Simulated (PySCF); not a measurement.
# C₅H₁₁ClSi: a tour of settings

Aim: see how C₅H₁₁ClSi (`CC(C)[SiH2]/C=C/Cl`) answers to the choice of functional, basis, grid and SCF options.

Computed with PySCF 2.14.0, with density-fitted response routines of our own, on a single molecule in the gas phase. Atoms are numbered from 0 throughout.

## (1) The starting structure

18 atoms, charge 0, multiplicity 1; geometry from: GFN2-xTB.

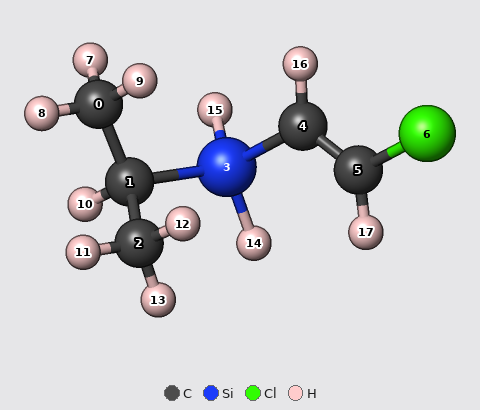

As it starts; carbon dark grey, silicon blue, chlorine green, hydrogen pink, atoms numbered.

## (2) Nuclear shieldings: PBE0/pcSseg-1

Job settings and geometry (Å):

```
{"job": {"kind": "nmr", "xc": "PBE0", "basis": "pcSseg-1"}, "charge": 0, "multiplicity": 1}
C     -1.461299     1.385897    -0.228989
C     -1.124382    -0.058457    -0.595579
C     -1.388130    -0.975600     0.597504
Si     0.678342    -0.232958    -1.219875
C      1.844194     0.329627     0.150290
C      2.487762    -0.508457     0.941987
Cl     3.530401    -0.003635     2.225280
H     -1.297147     2.051441    -1.073608
H     -2.504582     1.471224     0.073330
H     -0.843104     1.723230     0.600315
H     -1.798150    -0.362403    -1.404125
H     -2.422625    -0.886324     0.927723
H     -0.741932    -0.712018     1.432979
H     -1.202899    -2.015558     0.337096
H      0.948814    -1.635514    -1.550781
H      0.886239     0.626121    -2.390784
H      1.974924     1.391507     0.309653
H      2.424814    -1.581807     0.855928
```

Level: GIAO PBE0/pcSseg-1 NMR shielding, non-relativistic, gas phase.

Launch:

```console
OMP_NUM_THREADS=1 python probes_run.py task.json out
```

The driver reads the jobs from task.json and runs them one after another.

The program printed:

```text
coarse grid: 15504 points
cycle   1  E = -946.1573842637  dE =  5.171e-01  |g| = 4.614e-01  |ddm| = 3.680e+00
cycle   2  E = -946.1211333442  dE =  3.625e-02  |g| = 5.983e-01  |ddm| = 8.773e-01
cycle   3  E = -946.2111210552  dE = -8.999e-02  |g| = 1.010e-01  |ddm| = 5.524e-01
cycle   4  E = -946.2135801947  dE = -2.459e-03  |g| = 3.508e-02  |ddm| = 1.189e-01
cycle   5  E = -946.2138721398  dE = -2.919e-04  |g| = 9.456e-03  |ddm| = 3.494e-02
cycle   6  E = -946.2138934289  dE = -2.129e-05  |g| = 2.332e-03  |ddm| = 1.088e-02
cycle   7  E = -946.2138946082  dE = -1.179e-06  |g| = 6.170e-04  |ddm| = 2.477e-03
final grid: 138808 points
cycle   8  E = -946.2553268400  dE = -3.792e-05  |g| = 8.436e-03  |ddm| = 2.709e-02
cycle   9  E = -946.2553188687  dE =  7.971e-06  |g| = 9.926e-03  |ddm| = 1.551e-02
cycle  10  E = -946.2553445134  dE = -2.564e-05  |g| = 8.544e-04  |ddm| = 9.030e-03
cycle  11  E = -946.2553446528  dE = -1.394e-07  |g| = 2.284e-04  |ddm| = 1.092e-03
cycle  12  E = -946.2553446649  dE = -1.216e-08  |g| = 7.202e-05  |ddm| = 2.593e-04
cycle  13  E = -946.2553446660  dE = -1.062e-09  |g| = 3.346e-05  |ddm| = 8.407e-05
cycle  14  E = -946.2553446663  dE = -2.685e-10  |g| = 6.419e-06  |ddm| = 2.888e-05
converged SCF energy = -946.2553446663

GIAO shielding tensors (ppm)
atom      isotropic    diamagn.    paramagn.     s11        s22        s33       span
  0 C      166.342     248.502     -82.160    151.924    160.041    187.060     35.135
  1 C      169.843     251.266     -81.423    166.122    169.618    173.789      7.667
  2 C      166.686     249.023     -82.337    151.700    161.693    186.666     34.966
  3 Si     385.829     881.560    -495.731    357.179    382.552    417.755     60.576
  4 C       56.074     260.564    -204.490    -51.804     54.483    165.543    217.347
  5 C       39.933     252.245    -212.312    -72.716     73.760    118.757    191.473
  6 Cl     667.464    1144.611    -477.147    414.942    628.633    958.818    543.877
  7 H       30.416      30.548      -0.132     25.800     28.036     37.411     11.612
  8 H       30.510      30.170       0.340     26.055     27.889     37.586     11.531
  9 H       30.885      32.006      -1.120     26.418     30.547     35.692      9.274
 10 H       30.686      32.055      -1.368     26.664     28.195     37.201     10.537
 11 H       30.544      30.609      -0.066     26.104     28.033     37.495     11.391
 12 H       30.748      32.511      -1.763     26.358     30.460     35.424      9.066
 13 H       30.609      31.390      -0.781     26.208     28.114     37.505     11.296
 14 H       27.528      30.683      -3.155     24.251     25.914     32.418      8.167
 15 H       27.303      29.908      -2.606     24.065     25.293     32.550      8.484
 16 H       25.394      31.576      -6.182     22.287     24.564     29.330      7.043
 17 H       25.288      30.440      -5.152     20.778     25.752     29.334      8.557
```

It took 28 s on 1 thread of Intel Xeon Platinum 8488C, shared host; peak memory 0.84 GiB.

The references, computed at this level on geometries of the same kind, shield at (ppm): 1H TMS 31.72, 13C TMS 186.9, 29Si TMS 349.2, 35Cl HCl 950. Their shielding less the atom's gives the shift. The references are single molecules in the gas phase. Atoms listed in one row are averaged.

```
                    atoms                          environment  σ (ppm)  δ (ppm)  δ scaled to CDCl3
                       C5                            alkene CH     39.9    147.0              141.5
                       C4                            alkene CH     56.1    130.9              125.8
                   C0, C2                        methyl carbon    166.5     20.4               18.0
                       C1                  sp3 CH bonded to Si    169.8     17.1               14.8
                      H17             hydrogen on an alkene CH    25.29     6.43               6.17
                      H16             hydrogen on an alkene CH    25.39     6.32               6.07
                 H14, H15  hydrogen on a silicon bonded to 2 C    27.42     4.30                  –
H7, H8, H9, H11, H12, H13          hydrogen on a methyl carbon    30.62     1.10               1.14
                      H10   hydrogen on an sp3 CH bonded to Si    30.69     1.03               1.08
                      Si3           silicon bonded to 2 C, 2 H    385.8    -36.7                  –
                      Cl6                 chlorine bonded to C      667      282                  –
```

The scaled column applies a straight-line fit of computed shieldings to shifts measured in CDCl3, with any fitted terms for Cl, Br or S neighbours (root-mean-square error 0.16 ppm for H, 1.9 ppm for C).

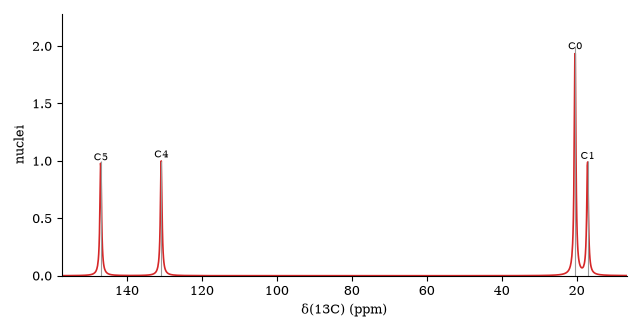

13C lines at the computed shifts, without couplings. Lines are broadened to a width of 0.52 ppm (Lorentzian).

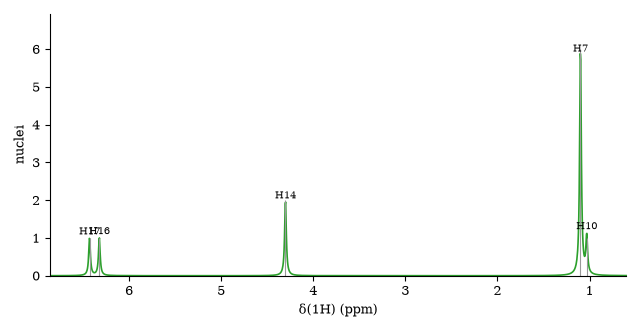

1H lines at the computed shifts, without couplings. Lines are broadened to a width of 0.02 ppm (Lorentzian).

Charges from the same density, by scheme (e):

```csv
atoms,Mulliken,IAO,Hirshfeld,ESP fit
"C0, C2",-0.24,-0.41,-0.12,-0.51
C1,-0.60,-0.36,-0.10,0.30
Si3,0.70,0.75,0.34,0.18
C4,-0.37,-0.44,-0.15,-0.09
C5,-0.13,-0.14,-0.02,-0.26
Cl6,-0.09,-0.03,-0.04,-0.07
```

IAO charges:

C0 -0.41; C1 -0.36; C2 -0.41; Si3 0.75; C4 -0.44; C5 -0.14; Cl6 -0.03; H7 0.14; H8 0.14; H9 0.13; H10 0.14; H11 0.14; H12 0.14; H13 0.14; H14 -0.12; H15 -0.12; H16 0.17; H17 0.17

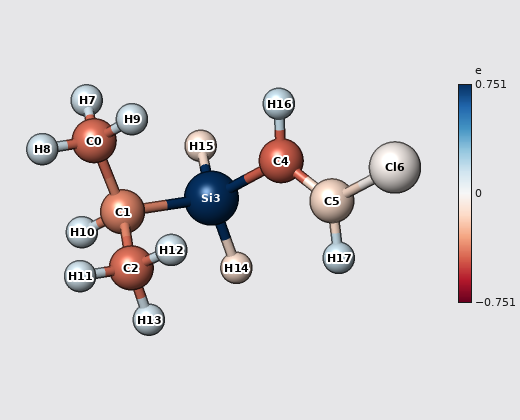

IAO charges, as colours on the atoms.

Mayer bond orders: C0–C1 1.03, C1–C2 1.03, C1–Si3 0.88, Si3–C4 0.86, C4–C5 1.88, C5–Cl6 1.03.

## (3) TDDFT and polarisability: PBE0/def2-SVPD

Same as in step 2 but for these lines:

```diff
@@ -1,2 +1,2 @@
-{"job": {"kind": "nmr", "xc": "PBE0", "basis": "pcSseg-1"}, "charge": 0, "multiplicity": 1}
+{"job": {"kind": "uv", "xc": "PBE0", "basis": "def2-SVPD", "nstates": 6, "ntriplets": 2}, "charge": 0, "multiplicity": 1}
 C     -1.461299     1.385897    -0.228989
```

With the program's defaults for keys left out, this is: TDDFT PBE0/def2-SVPD, vertical, gas phase, core orbitals frozen in the response.

The program printed:

```text
coarse grid: 15504 points
cycle   1  E = -945.7885284793  dE =  4.605e-01  |g| = 4.395e-01  |ddm| = 6.024e+00
cycle   2  E = -945.7526581064  dE =  3.587e-02  |g| = 5.770e-01  |ddm| = 1.459e+00
cycle   3  E = -945.8389270045  dE = -8.627e-02  |g| = 9.749e-02  |ddm| = 8.850e-01
cycle   4  E = -945.8412929337  dE = -2.366e-03  |g| = 3.480e-02  |ddm| = 2.400e-01
cycle   5  E = -945.8415927815  dE = -2.998e-04  |g| = 9.568e-03  |ddm| = 7.771e-02
cycle   6  E = -945.8416163691  dE = -2.359e-05  |g| = 2.151e-03  |ddm| = 1.965e-02
cycle   7  E = -945.8416174982  dE = -1.129e-06  |g| = 4.864e-04  |ddm| = 4.058e-03
final grid: 138808 points
cycle   8  E = -945.9529861656  dE = -3.641e-05  |g| = 7.876e-03  |ddm| = 1.237e-01
cycle   9  E = -945.9529782290  dE =  7.937e-06  |g| = 9.576e-03  |ddm| = 2.764e-02
cycle  10  E = -945.9530029034  dE = -2.467e-05  |g| = 7.060e-04  |ddm| = 1.524e-02
cycle  11  E = -945.9530030346  dE = -1.313e-07  |g| = 1.638e-04  |ddm| = 1.736e-03
cycle  12  E = -945.9530030408  dE = -6.227e-09  |g| = 6.066e-05  |ddm| = 3.514e-04
cycle  13  E = -945.9530030417  dE = -8.331e-10  |g| = 2.669e-05  |ddm| = 1.307e-04
converged SCF energy = -945.9530030417

Static polarisability (au): isotropic 104.126, principal 90.543 92.083 129.753

Singlet excitations
state   eV       nm        f      main configurations
  1   6.0919    203.5   0.30964   H->L 0.90
  2   6.5551    189.1   0.03862   H-1->L 0.47, H-2->L 0.44
  3   6.7037    184.9   0.00094   H->L+1 0.61, H->L+2 0.23
  4   6.7873    182.7   0.02938   H-2->L 0.51, H-1->L 0.36
  5   7.0603    175.6   0.00273   H->L+2 0.60, H->L+1 0.20, H-3->L 0.08
  6   7.1739    172.8   0.00317   H-3->L 0.70, H->L+2 0.08

Triplet excitations (Tamm-Dancoff, eV): 4.0378 6.0391
```

It took 61 s on 1 thread of Intel Xeon Platinum 8488C, shared host; peak memory 0.98 GiB.

The orbitals next to the gap, with their largest atomic shares:

| orbital | eV | atoms |
| --- | --- | --- |
| HOMO−3 | -9.36 | Cl6 16 %, C4 16 %, Si3 12 % |
| HOMO−2 | -8.93 | Cl6 70 %, C4 8 %, C5 8 % |
| HOMO−1 | -8.39 | C1 22 %, Si3 16 %, C4 12 % |
| HOMO | -7.51 | Cl6 26 %, C4 23 %, C5 21 % |
| LUMO | -0.72 | C5 34 %, C4 28 %, Cl6 10 % |
| LUMO+1 | 0.50 | Cl6 20 %, Si3 17 %, C5 8 % |
| LUMO+2 | 0.79 | Cl6 40 %, C5 16 %, Si3 11 % |

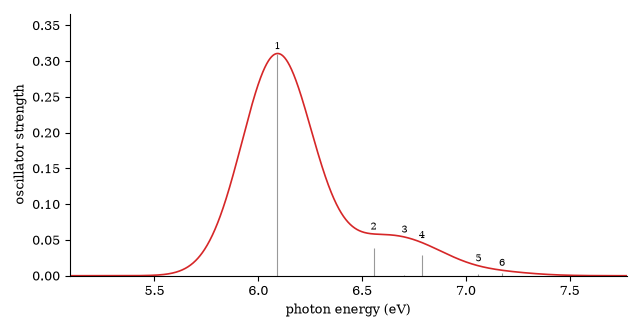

Absorption spectrum from the 6 singlet states computed; above the last one it falls off for lack of states. Lines are broadened to a width of 0.40 eV (Gaussian).

Ground-state properties from the same run:

```csv
property,computed
dipole moment (D),1.67
polarisability (Å³),15.43
HOMO–LUMO gap (eV),6.78
−ε(HOMO) (eV),7.51
```

## (4) Nuclear shieldings: PW91/6-311G**

Same as in step 3 but for these lines:

```diff
@@ -1,2 +1,2 @@
-{"job": {"kind": "uv", "xc": "PBE0", "basis": "def2-SVPD", "nstates": 6, "ntriplets": 2}, "charge": 0, "multiplicity": 1}
+{"job": {"kind": "nmr", "xc": "PW91", "basis": "6-311G**", "pop": true, "scf": {"aux": "def2-universal-jkfit"}, "grid": 4}, "charge": 0, "multiplicity": 1}
 C     -1.461299     1.385897    -0.228989
```

With the program's defaults for keys left out, this is: GIAO PW91/6-311G** NMR shielding, non-relativistic, gas phase.

The program printed:

```text
final grid: 373440 points
cycle   1  E = -946.6495307363  dE =  3.575e-01  |g| = 6.932e-01  |ddm| = 3.277e+00
cycle   2  E = -946.3861370547  dE =  2.634e-01  |g| = 1.174e+00  |ddm| = 1.561e+00
cycle   3  E = -946.7551626005  dE = -3.690e-01  |g| = 2.484e-01  |ddm| = 1.199e+00
cycle   4  E = -946.7698353601  dE = -1.467e-02  |g| = 1.118e-01  |ddm| = 2.940e-01
cycle   5  E = -946.7728952359  dE = -3.060e-03  |g| = 3.601e-02  |ddm| = 1.100e-01
cycle   6  E = -946.7732065636  dE = -3.113e-04  |g| = 8.189e-03  |ddm| = 3.554e-02
cycle   7  E = -946.7732225396  dE = -1.598e-05  |g| = 2.075e-03  |ddm| = 8.678e-03
cycle   8  E = -946.7732235540  dE = -1.014e-06  |g| = 5.443e-04  |ddm| = 2.321e-03
cycle   9  E = -946.7732236253  dE = -7.123e-08  |g| = 2.284e-04  |ddm| = 7.816e-04
cycle  10  E = -946.7732236384  dE = -1.313e-08  |g| = 5.998e-05  |ddm| = 2.818e-04
cycle  11  E = -946.7732236393  dE = -9.413e-10  |g| = 1.980e-05  |ddm| = 8.424e-05
converged SCF energy = -946.7732236393

GIAO shielding tensors (ppm)
atom      isotropic    diamagn.    paramagn.     s11        s22        s33       span
  0 C      164.511     246.807     -82.296    149.351    157.355    186.828     37.477
  1 C      164.007     245.776     -81.769    160.875    163.745    167.401      6.525
  2 C      164.833     247.450     -82.616    148.954    159.144    186.402     37.449
  3 Si     369.894     881.464    -511.570    338.829    366.553    404.299     65.470
  4 C       58.954     257.482    -198.527    -42.187     57.493    161.556    203.743
  5 C       42.598     253.938    -211.340    -59.949     74.083    113.660    173.608
  6 Cl     648.233    1143.609    -495.376    393.390    619.462    931.847    538.457
  7 H       30.671      30.649       0.022     26.351     28.534     37.128     10.777
  8 H       30.847      30.509       0.338     26.768     28.440     37.332     10.564
  9 H       31.223      31.395      -0.173     27.161     30.995     35.513      8.352
 10 H       30.708      31.594      -0.886     26.990     28.679     36.456      9.466
 11 H       30.883      30.925      -0.041     26.841     28.583     37.226     10.385
 12 H       31.061      31.862      -0.801     27.023     30.985     35.176      8.153
 13 H       30.861      31.365      -0.503     26.731     28.605     37.247     10.516
 14 H       27.566      31.073      -3.507     24.502     25.978     32.218      7.715
 15 H       27.346      30.252      -2.906     24.330     25.472     32.236      7.907
 16 H       25.790      31.710      -5.920     22.621     25.238     29.511      6.890
 17 H       25.500      30.381      -4.881     21.262     25.587     29.651      8.390
```

Run time: 81 s. Hardware: 1 thread of Intel Xeon Platinum 8488C, shared host; peak memory 0.79 GiB.

Key values: δ C5 143.0, C4 126.6, C1 21.6, C0 20.9, H17 6.55, H16 6.26 ppm (means over like atoms).

## (5) Shielding tensors: B97-D/pcSseg-1

Same as in step 4 but for these lines:

```diff
@@ -1,2 +1,2 @@
-{"job": {"kind": "nmr", "xc": "PW91", "basis": "6-311G**", "pop": true, "scf": {"aux": "def2-universal-jkfit"}, "grid": 4}, "charge": 0, "multiplicity": 1}
+{"job": {"kind": "nmr", "xc": "B97-D", "basis": "pcSseg-1", "pop": false}, "charge": 0, "multiplicity": 1}
 C     -1.461299     1.385897    -0.228989
```

With the program's defaults for keys left out, this is: GIAO B97-D/pcSseg-1 NMR shielding, non-relativistic, gas phase.

The program printed:

```text
coarse grid: 15504 points
cycle   1  E = -946.5128747661  dE =  3.536e-01  |g| = 6.225e-01  |ddm| = 3.773e+00
cycle   2  E = -946.3257425384  dE =  1.871e-01  |g| = 1.025e+00  |ddm| = 1.540e+00
cycle   3  E = -946.6055216397  dE = -2.798e-01  |g| = 2.204e-01  |ddm| = 1.137e+00
cycle   4  E = -946.6185740484  dE = -1.305e-02  |g| = 6.712e-02  |ddm| = 2.670e-01
cycle   5  E = -946.6196913492  dE = -1.117e-03  |g| = 2.338e-02  |ddm| = 7.911e-02
cycle   6  E = -946.6198197747  dE = -1.284e-04  |g| = 5.982e-03  |ddm| = 2.530e-02
cycle   7  E = -946.6198287257  dE = -8.951e-06  |g| = 1.510e-03  |ddm| = 7.267e-03
final grid: 138808 points
cycle   8  E = -946.6381858603  dE = -8.082e-05  |g| = 1.542e-02  |ddm| = 4.365e-02
cycle   9  E = -946.6380825007  dE =  1.034e-04  |g| = 2.412e-02  |ddm| = 3.728e-02
cycle  10  E = -946.6382309556  dE = -1.485e-04  |g| = 2.997e-03  |ddm| = 2.805e-02
cycle  11  E = -946.6382329839  dE = -2.028e-06  |g| = 1.469e-03  |ddm| = 4.407e-03
cycle  12  E = -946.6382335494  dE = -5.655e-07  |g| = 3.106e-04  |ddm| = 1.387e-03
cycle  13  E = -946.6382335747  dE = -2.528e-08  |g| = 7.444e-05  |ddm| = 3.726e-04
cycle  14  E = -946.6382335760  dE = -1.360e-09  |g| = 2.596e-05  |ddm| = 9.426e-05
cycle  15  E = -946.6382335762  dE = -1.687e-10  |g| = 5.701e-06  |ddm| = 2.975e-05
converged SCF energy = -946.6382335762

GIAO shielding tensors (ppm)
atom      isotropic    diamagn.    paramagn.     s11        s22        s33       span
  0 C      160.093     248.029     -87.936    145.700    153.259    181.319     35.619
  1 C      161.416     251.091     -89.676    158.047    161.292    164.909      6.862
  2 C      160.500     248.608     -88.108    145.498    155.047    180.956     35.459
  3 Si     382.184     882.903    -500.719    352.604    379.486    414.462     61.859
  4 C       57.591     259.939    -202.348    -41.860     55.922    158.711    200.572
  5 C       40.879     252.601    -211.721    -60.177     71.616    111.200    171.377
  6 Cl     634.219    1145.843    -511.624    378.823    593.305    930.529    551.706
  7 H       30.477      30.686      -0.208     26.191     28.262     36.978     10.787
  8 H       30.611      30.135       0.476     26.515     28.130     37.189     10.673
  9 H       30.951      32.661      -1.709     26.795     30.719     35.339      8.544
 10 H       30.710      31.847      -1.136     27.024     28.510     36.597      9.573
 11 H       30.642      30.597       0.045     26.566     28.273     37.087     10.520
 12 H       30.799      33.228      -2.430     26.680     30.692     35.024      8.344
 13 H       30.665      31.633      -0.969     26.564     28.350     37.080     10.517
 14 H       27.748      31.286      -3.538     24.602     26.217     32.426      7.825
 15 H       27.506      30.389      -2.883     24.400     25.610     32.508      8.107
 16 H       25.694      32.010      -6.316     22.689     24.992     29.401      6.712
 17 H       25.456      31.097      -5.640     21.023     25.945     29.402      8.379
```

It took 40 s on 1 thread of Intel Xeon Platinum 8488C, shared host; peak memory 0.72 GiB.

In short: δ C5 140.9, C4 124.2, C0 21.5, C1 20.4, H17 6.39, H16 6.16 ppm (means over like atoms).

(Part 1 of 2 ends here.)
